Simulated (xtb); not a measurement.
# Calculation of the molecule and its ions of CH$_{3}$FIOSn

System: CH$_{3}$FIOSn, multiplicity 2, SMILES C[O][Sn]([F])[I].
Method: GFN1-xTB (xtb 6.7.1).

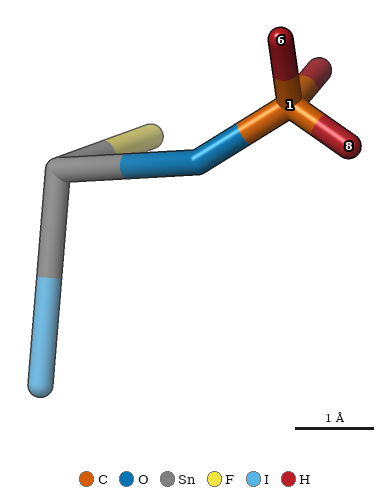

**Figure 1.** The structure (stick view, seen at a tilt; atoms are numbered from 1 in the order of the input). Sticks mark near contacts.

Input file (geo.gen):
```
8 C
 C O Sn F I H
   1  1     -0.52568600     -0.36298000      1.32737800
   2  2      0.03215000      0.50248200      0.33773800
   3  3      1.51213300      0.61632000     -1.36849500
   4  4      0.88609800     -1.29487900     -2.15503100
   5  5      0.10221700      2.41751500     -2.94042000
   6  6      0.01956600     -0.41615100      2.27543800
   7  6     -0.51993400     -1.40195400      0.92375400
   8  6     -1.46310200     -0.21169600      1.53483900
```

Launch command:
```bash
xtb geo.gen --vea --gfn 2 -u 1 --molden > run.log
```

Log:
```
* xtb version 6.7.1
   ID    Z sym.   atoms
    1    6 C      1
    2    8 O      2
    3   50 Sn     3
    4    9 F      4
    5   53 I      5
    6    1 H      6-8

           -------------------------------------------------
          |                Calculation Setup                |
           -------------------------------------------------

          program call               : xtb geo.gen --vea --gfn 2 -u 1 --molden
          coordinate file            : geo.gen
          omp threads                :                     1

           -------------------------------------------------
          |                 G F N 1 - x T B                 |
           -------------------------------------------------

      * Hamiltonian:
        H0-scaling (s, p, d)           1.850000    2.250000    2.000000
        zeta-weighting                 0.000000
      * Dispersion:
        s8                             2.400000
        a1                             0.630000
        a2                             5.000000
        s9                             0.000000
      * Repulsion:
        kExp                           1.500000
        rExp                           1.000000
      * Coulomb:
        alpha                          2.000000
        third order                    atomic
        anisotropic                    false
      * Halogen bond correction:
        rad-scale                      1.300000
        damping                        0.440000

          ...................................................
          :                      SETUP                      :
          :.................................................:
          :  # basis functions                  38          :
          :  # atomic orbitals                  36          :
          :  # shells                           18          :
          :  # electrons                        31          :
          :  # halogen bonds                     1          :
          :  max. iterations                   250          :
          :  Hamiltonian                  GFN1-xTB          :
          :  restarted?                      false          :
          :  GBSA solvation                  false          :
          :  PC potential                    false          :
          :  electronic temp.          300.0000000     K    :
          :  accuracy                    1.0000000          :
          :  -> integral cutoff          0.2500000E+02      :
          :  -> integral neglect         0.1000000E-07      :
          :  -> SCF convergence          0.1000000E-05 Eh   :
          :  -> wf. convergence          0.2000000E-04 e    :
          :  Broyden damping             0.4000000          :
          :  net charge                          0          :
          :  unpaired electrons                  1          :
          ...................................................

 iter      E             dE          RMSdq      gap      omega  full diag
   1    -19.6590286 -0.196590E+02  0.842E+00    2.95       0.0  T
   2    -19.8368745 -0.177846E+00  0.609E+00    4.22       1.0  T
   3    -19.9807611 -0.143887E+00  0.427E+00    5.53       1.0  T
   4    -20.0911491 -0.110388E+00  0.264E+00    5.26       1.0  T
   5    -19.9439824  0.147167E+00  0.377E+00    4.39       1.0  T
   6    -19.9925700 -0.485877E-01  0.280E+00    5.11       1.0  T
   7    -20.1160941 -0.123524E+00  0.681E-01    5.43       1.0  T
   8    -20.1204255 -0.433136E-02  0.352E-01    5.47       1.0  T
   9    -20.1174609  0.296454E-02  0.541E-01    5.47       1.0  T
  10    -20.1216902 -0.422922E-02  0.104E-01    5.44       1.0  T
  11    -20.1216284  0.617611E-04  0.115E-01    5.43       1.0  T
  12    -20.1217650 -0.136593E-03  0.204E-02    5.42       1.7  T
  13    -20.1217667 -0.174458E-05  0.146E-02    5.42       2.4  T
  14    -20.1217699 -0.317214E-05  0.440E-03    5.42       8.0  T
  15    -20.1217700 -0.965920E-07  0.205E-03    5.42      17.3  T
  16    -20.1217701 -0.601165E-07  0.238E-04    5.42     148.5  T
  17    -20.1217701  0.251116E-09  0.181E-04    5.42     194.9  T
  18    -20.1217701 -0.534197E-09  0.141E-05    5.42    2505.0  T

   *** convergence criteria satisfied after 18 iterations ***

         #    Occupation            Energy/Eh            Energy/eV
      -------------------------------------------------------------
         1        2.0000           -0.9476159             -25.7859
       ...           ...                  ...                  ...
        10        2.0000           -0.4678924             -12.7320
        11        2.0000           -0.4650607             -12.6549
        12        2.0000           -0.4562820             -12.4161
        13        1.9999           -0.4462999             -12.1444
        14        1.9997           -0.4452896             -12.1169
        15        1.9969           -0.4429663             -12.0537
        16        1.0034           -0.4320765             -11.7574 (HOMO)
        17                         -0.2328304              -6.3356 (LUMO)
        18                         -0.2129451              -5.7945
        19                         -0.2002613              -5.4494
        20                         -0.1397133              -3.8018
        21                         -0.0934566              -2.5431
       ...                                ...                  ...
        36                          0.7047048              19.1760
      -------------------------------------------------------------
                  HL-Gap            0.1992461 Eh            5.4218 eV
             Fermi-level           -0.3849611 Eh          -10.4753 eV

 SCC (total)                   0 d,  0 h,  0 min,  0.009 sec
 SCC setup                      ...        0 min,  0.000 sec (  0.855%)
 Dispersion                     ...        0 min,  0.000 sec (  0.305%)
 classical contributions        ...        0 min,  0.000 sec (  0.106%)
 integral evaluation            ...        0 min,  0.002 sec ( 18.315%)
 iterations                     ...        0 min,  0.004 sec ( 48.768%)
 molecular gradient             ...        0 min,  0.003 sec ( 30.256%)
 printout                       ...        0 min,  0.000 sec (  1.258%)

         :::::::::::::::::::::::::::::::::::::::::::::::::::::
         ::                     SUMMARY                     ::
         :::::::::::::::::::::::::::::::::::::::::::::::::::::
         :: total energy             -20.042282192967 Eh    ::
         :: gradient norm              0.186313895539 Eh/a0 ::
         :: HOMO-LUMO gap              5.421763352912 eV    ::
         ::.................................................::
         :: SCC energy               -20.121770067559 Eh    ::
         :: -> electrostatic           0.088012722502 Eh    ::
         :: repulsion energy           0.082133701290 Eh    ::
         :: dispersion energy         -0.002645825802 Eh    ::
         :: halogen bond corr.        -0.000000000897 Eh    ::
         :: add. restraining           0.000000000000 Eh    ::
         :: total charge               0.000000000000 e     ::
         :::::::::::::::::::::::::::::::::::::::::::::::::::::

           -------------------------------------------------
          |        vertical delta SCC EA calculation        |
           -------------------------------------------------

 iter      E             dE          RMSdq      gap      omega  full diag
   1    -20.4287302 -0.204287E+02  0.175E+00    5.42       0.0  T
   2    -20.4401986 -0.114684E-01  0.101E+00    4.91       1.0  T
   3    -20.4414589 -0.126029E-02  0.570E-01    5.08       1.0  T
   4    -20.4416811 -0.222170E-03  0.158E-01    4.97       1.0  T
   5    -20.4417478 -0.667007E-04  0.535E-02    5.02       1.0  T
   6    -20.4417510 -0.315957E-05  0.158E-02    5.01       2.2  T
   7    -20.4417514 -0.414566E-06  0.286E-03    5.01      12.4  T
   8    -20.4417514 -0.145955E-07  0.238E-03    5.01      14.8  T
   9    -20.4417514 -0.286890E-07  0.849E-05    5.01     416.5  T
  10    -20.4417514 -0.183924E-10  0.286E-05    5.01    1235.5  T
     SCC iter.                  ...        0 min,  0.002 sec
     gradient                   ...        0 min,  0.003 sec
------------------------------------------------------------------------
empirical EA shift (eV):    4.8455
delta SCC EA (eV):    3.8616
------------------------------------------------------------------------
           -------------------------------------------------
          |                Property Printout                |
           -------------------------------------------------

    * Orbital Energies and Occupations

         #    Occupation            Energy/Eh            Energy/eV
      -------------------------------------------------------------
         1        2.0000           -0.7150708             -19.4581
       ...           ...                  ...                  ...
         4        2.0000           -0.5152647             -14.0211
         5        2.0000           -0.4510383             -12.2734
         6        2.0000           -0.3669331              -9.9848
         7        2.0000           -0.3583494              -9.7512
         8        2.0000           -0.3416206              -9.2960
         9        2.0000           -0.2566081              -6.9827
        10        2.0000           -0.2506207              -6.8197
        11        2.0000           -0.2480493              -6.7498
        12        2.0000           -0.2386101              -6.4929
        13        2.0000           -0.2291778              -6.2362
        14        2.0000           -0.2095924              -5.7033
        15        2.0000           -0.2079476              -5.6585
        16        2.0000           -0.2037472              -5.5442 (HOMO)
        17                         -0.0195769              -0.5327 (LUMO)
        18                          0.0018720               0.0509
        19                          0.0137935               0.3753
        20                          0.0341667               0.9297
        21                          0.0976007               2.6558
        22                          0.1086952               2.9577
        23                          0.1357550               3.6941
        24                          0.1361558               3.7050
        25                          0.1429485               3.8898
        26                          0.1502184               4.0877
        27                          0.1922442               5.2312
       ...                                ...                  ...
        36                          0.8809468              23.9718
      -------------------------------------------------------------
                  HL-Gap            0.1841704 Eh            5.0115 eV
             Fermi-level           -0.1116621 Eh           -3.0385 eV

  Mulliken/CM5 charges         n(s)   n(p)   n(d)
     1      0.17585  0.04086   0.932  2.892  0.000
     2     -0.63344 -0.71033   1.710  4.923  0.000
     3      0.31471  0.33721   1.998  1.277  0.411
     4     -0.53100 -0.54734   1.874  5.657  0.000
     5     -0.25118 -0.23349   2.017  5.244 -0.010
     6     -0.04447  0.01178   1.044  0.000  0.000
     7     -0.01464  0.04161   1.015  0.000  0.000
     8     -0.01582  0.05969   1.016  0.000  0.000

Wiberg/Mayer (AO) data.
largest (>0.10) Wiberg bond orders for each atom

 ---------------------------------------------------------------------------
     #   Z sym  total        # sym  WBO       # sym  WBO       # sym  WBO
 ---------------------------------------------------------------------------
     1   6      3.965 --     2      1.001     8      0.989     7      0.979
                             6      0.978
     2   8      1.873 --     1      1.001     3      0.764
     3  50      2.706 --     5      1.125     4      0.789     2      0.764
     4   9      0.829 --     3      0.789
     5  53      1.168 --     3      1.125
     6   1      1.020 --     1      0.978
     7   1      1.015 --     1      0.979
     8   1      1.033 --     1      0.989
 ---------------------------------------------------------------------------

Topologies differ in total number of bonds
Writing topology from bond orders to xtbtopo.mol

MOs/occ written to file <molden.input>

 dipole moment from electron density (au)
     X       Y       Z
   0.4984  -0.3207   2.9551  total (Debye):    7.661

           -------------------------------------------------
          | TOTAL ENERGY              -20.362263544389 Eh   |
          | GRADIENT NORM               0.181068581215 Eh/α |
          | HOMO-LUMO GAP               5.011530429326 eV   |
           -------------------------------------------------

------------------------------------------------------------------------
------------------------------------------------------------------------
 total:
 *  cpu-time:     0 d,  0 h,  0 min,  0.022 sec
 * ratio c/w:     1.000 speedup
 SCF:
 *  cpu-time:     0 d,  0 h,  0 min,  0.015 sec
 * ratio c/w:     1.000 speedup
```

Standard error:
```
normal termination of xtb
```

Results in brief:

- outcome: converged
- electrons treated: 31
- total energy: −20.042282 hartree
- dispersion energy: −0.002646 hartree
- basis functions: 38
- hardware: 1 thread of Arm Neoverse V1, 24 GiB of memory available, shared host
- peak memory: 0.072 GiB
